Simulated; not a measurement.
```xyz
5
charge -1, multiplicity 1
O    -0.1164    0.3310    0.9118
Si   -1.1234    0.0648   -0.2739
F     1.9323   -0.6704    1.6173
H    -0.4858   -1.1590   -1.0631
H     1.0450   -0.2513    1.2956
```

Describe the molecule in this file.

The species is FH₂OSi⁻. Judged by distances it falls into 2 fragments: HOSi, HF. This geometry has Cs symmetry. All atoms lie on one plane. Coordination: 1 Si bent.

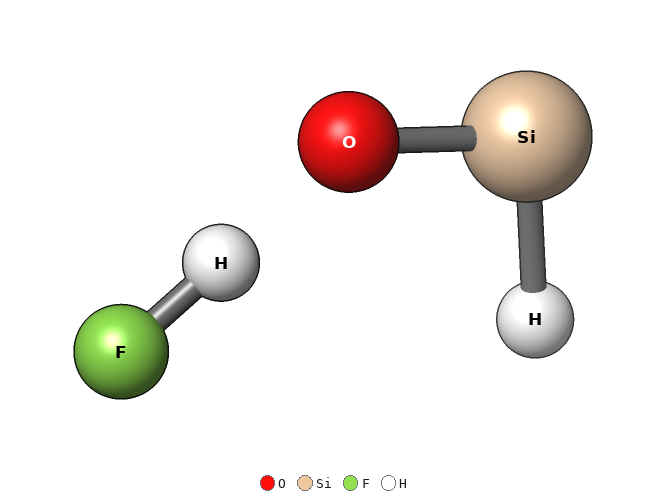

The picture comes from a calculation with the program.

Timing: the r2SCAN-D4/def2-TZVPPD run behind this (5 atoms in its input) took 2.9 s (wall time) on 2 threads of Arm Neoverse V1. The host was shared, and the program was a development build.
